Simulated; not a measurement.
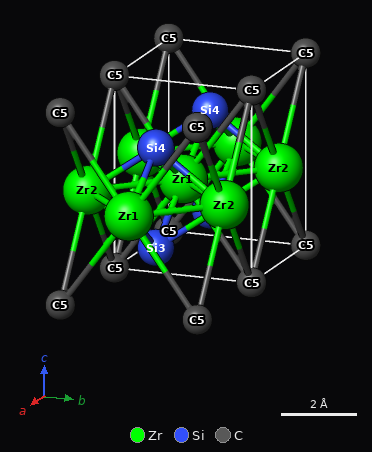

This is the input geometry for a relaxation of a crystal of Zr2Si2C (a generated structure, set up in P4/mmm) (coarse preliminary run). A ball-and-stick model of the cell of the calculation, repeated 2 × 1 × 1 with one cell outlined, seen slightly off an axis.

All numbers below come from DFT PBE, scalar-relativistic, plane waves, PAW.

Input
```yaml
crystal:
  lattice:
    - [3.96281085, 0.0, 0.0]
    - [0.0, 3.96281085, 0.0]
    - [0.0, 0.0, 5.37543625]
  atoms:
    - { symbol: Zr, position: [0.0, 0.5, 0.5] }
    - { symbol: Zr, position: [0.5, 0.0, 0.5] }
    - { symbol: Si, position: [0.5, 0.5, 0.23999999] }
    - { symbol: Si, position: [0.5, 0.5, 0.76000001] }
    - { symbol: C, position: [0.0, 0.0, 0.0] }
basis:
  ecutwfc: 420
kpoints:
  mp_grid: { grid: [4, 4, 4] }
hamiltonian:
  xc: pbe
scf:
  occupations: { method: gaussian, width: 0.1 }
  lower_state_search: "off"
output:
  forces: true
  stress: true
  eigenvalues: true
relax:
  adjacent_minimum: "off"
  f_tol: 0.04
  max_steps: 70
  cell: { stress_tol: 0.4 }
```

Launched with:
```bash
dft run input.yaml --threads 1 --pin off --max-ram 2560MiB --backend cpu --events-out ev --progress --plain --runs-dir out
```

Where does the relaxation end?

Over 12 accepted moves (14 points after the start) the energy falls by 739 meV per atom. Largest force component: 6.7 eV/Å at the start, 0.025 eV/Å at the end. Pressure: 30.75 GPa at the start and −0.08 GPa at the end. The SCF was repeated twice at an unchanged geometry on a basis and grid sized afresh for the cell, which shifted the energy by 18.2 meV per atom at most. The largest moves relative to the cell, 0.021 Å, are those of Si3 and Si4. Si4 goes along −c. C and Zr stay in place. Cell: a = b 3.963 → 4.784 Å (+20.7 %), c 5.375 → 4.418 Å (−17.8 %). Volume +19.8 %. Among the contacts that change: Zr1–Zr2 2.802 → 3.382 Å, Si3–Si4 2.795 → 2.256 Å, Si3–Si4 (another image) 2.580 → 2.163 Å, Zr1–Si3 2.425 → 2.644 Å. Bond angles that change, for instance: Zr1–Si3–Zr1 109.6° → 129.5°, Zr1–Si3–Zr2 70.6° → 79.5°. The space group stays P4/mmm (No. 123).

Final geometry:

```
CELL_PARAMETERS angstrom
4.78357 0.00000 0.00000
0.00000 4.78357 0.00000
0.00000 0.00000 4.41844
ATOMIC_POSITIONS crystal
Zr 0.00000 0.50000 0.50000
Zr 0.50000 0.00000 0.50000
Si 0.50000 0.50000 0.24472
Si 0.50000 0.50000 0.75528
C 0.00000 0.00000 0.00000
```

The end point in the same view:

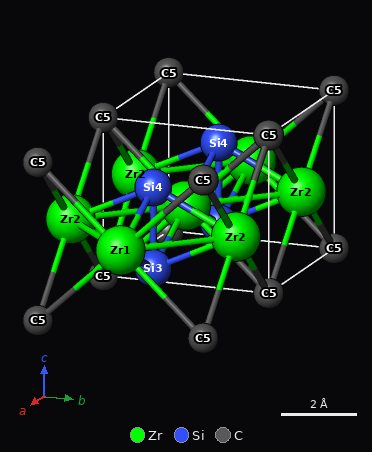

Limits of the set-up: the k-point mesh may be coarse for a cell with partly filled bands.

Timing: the PBE cell relaxation behind this (5 atoms in its input) needed 18 s of wall time on one thread of AMD EPYC 9R45 (Zen 5), with a peak memory of 0.43 GiB. The host was shared, and the program was a development build.
